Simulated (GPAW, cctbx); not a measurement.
# How the cutoff changes the density of HfC

HfC, cubic, space group Fm3̄m (No. 225), with a = 4.661 Å. Three structure factors of the conventional cell, by PBE in GPAW, with cutoffs from 300 eV to 750 eV on a 9 × 9 × 9 mesh. The cell and the atoms were relaxed with PBE first.

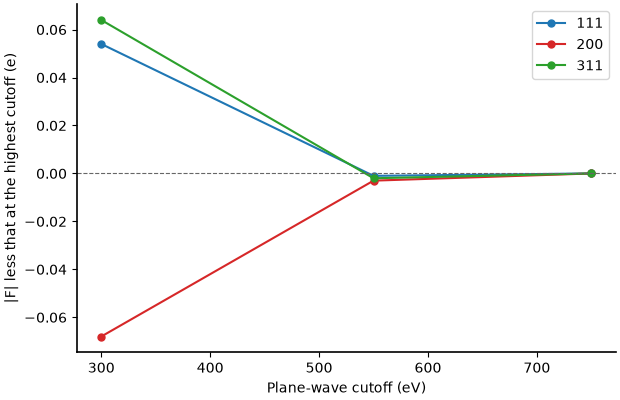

At 300 eV the worst of the three is off by 0.068 e from the last run. From 550 eV on, all three stay within 0.005 e of it. Bonding changes these structure factors by 1.46, 0.78 and 0.41 e.

Values given without a source come from calculations.

Run times and hardware (HfC), on shared hosts:

| program | run | level | atoms | k-mesh | cutoff | hardware | runs | wall time |
| --- | --- | --- | --- | --- | --- | --- | --- | --- |
| GPAW | SCF and density | PBE | 2 | 9×9×9 | 550 eV | 4 MPI ranks of Arm Neoverse V1 | 1 | 6.8 s |
| cctbx | structure factors | – | – | – | – | 1 thread of Arm Neoverse V1 | 3 | 0.33 to 0.38 s each |
| GPAW | SCF and density | PBE | 2 | 9×9×9 | 300 eV | 4 MPI ranks of Arm Neoverse V1 | 1 | 5 s |
| GPAW | SCF and density | PBE | 2 | 9×9×9 | 750 eV | 4 MPI ranks of Arm Neoverse V1 | 1 | 8.5 s |

Each time is that of one step. Some steps read the files of earlier runs, which need not all be listed here.
